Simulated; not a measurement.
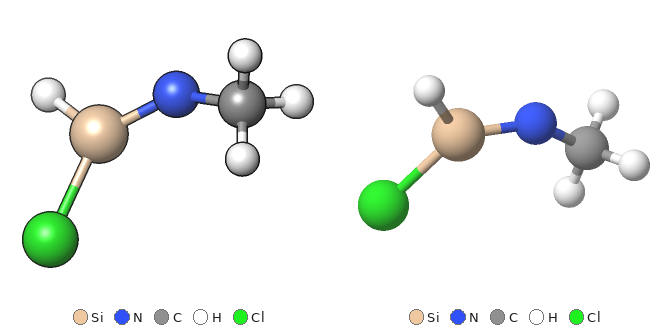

Two views of one molecule.

The geometry was computed by an optimisation with PBE0-D4/def2-TZVP.

Question: Which formula does it have?

Answer: CH4ClNSi, 8 atoms: 1 carbon, 4 hydrogen, 1 chlorine, 1 nitrogen and 1 silicon.

Question: How many atoms are distinct by symmetry?

Answer: 7: 1 Si, 1 N, 1 C, 1 H, 1 Cl, 2 H, 1 H.

Question: Give the symmetry (Schoenflies symbol).

Answer: Cs.

The parts below concern this one geometry. Atoms keep their numbers from picture to picture.

**Electronic properties**

Method: RKS PBE0-D4/def2-TZVP.

Question: Give the dispersion correction at this level.

Answer: −14.3 kJ/mol.

Question: What is the dipole moment?

Answer: 0.58 D.

Question: Estimate the harmonic zero-point energy.

Answer: 137.8 kJ/mol.

**Vibrations**

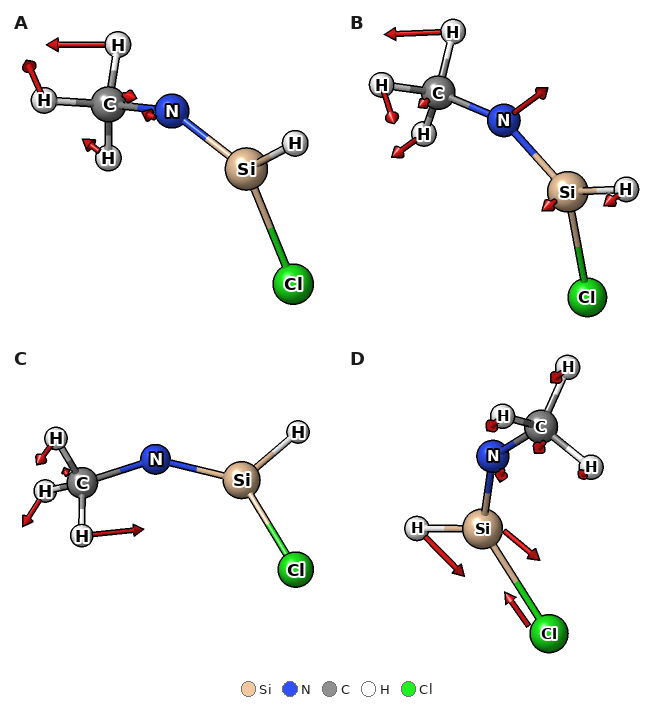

4 normal modes of one molecule or complex, as arrows. Harmonic vibrations computed with RKS PBE0-D4/def2-TZVP at a stationary point of the same level.

Question: Match the panels to the wavenumbers 271 cm⁻¹, 525 cm⁻¹, 1138 cm⁻¹, 1425 cm⁻¹.

Answer: A: 1425 cm⁻¹
B: 271 cm⁻¹, a torsion or out-of-plane motion in which bond lengths and bond angles hardly change
C: 1138 cm⁻¹, H–C–N bending
D: 525 cm⁻¹, Cl–Si stretching

**Thermal motion**

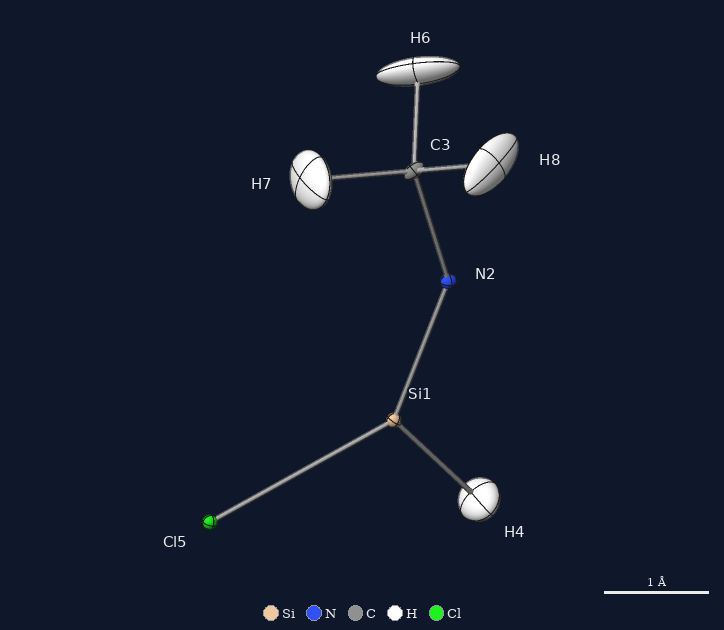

Displacement ellipsoids at the 50 % level, from the internal vibrations of the free molecule (harmonic, no overall translation or rotation; no half-axis is drawn under 0.075 Å). Vibrations computed with RKS PBE0-D4/def2-TZVP. Temperature: 0 K (zero-point motion alone).

Question: Which atom has the largest mean-square displacement?

Answer: H6, H8, with U_eq = 0.0318 Å².

Question: Does H8 move more along its bond or across it?

Answer: Across it: the root-mean-square amplitude is 0.085 Å along the bond and up to 0.269 Å across, since bending and torsion are softer than stretching.

List U_eq and the three principal root-mean-square amplitudes for each kind of atom.

```tsv
atom	U_eq (Å²)	rms amplitudes (Å)
Si1	0.00085	0.022, 0.026, 0.037
N2	0.0023	0.030, 0.053, 0.056
C3	0.0024	0.024, 0.031, 0.075
H4	0.0200	0.091, 0.142, 0.178
Cl5	0.00065	0.011, 0.019, 0.038
H6, H8	0.0318	0.084, 0.127, 0.269
H7	0.0310	0.084, 0.167, 0.241
```

Wall-clock times with 8 atoms in the input: PBE0-D4/def2-TZVP relaxation, 5.5 s; PBE0-D4/def2-TZVP vibrational analysis, 33 s. They ran on 4 threads of Intel Xeon 6975P-C. Launch command: `dft run in.yaml --threads 4 --pin off --events-out ev --progress --plain --max-ram 9574MiB`. The times give a sense of scale, and aren't a controlled comparison. The hosts were shared, and the program was a development build.
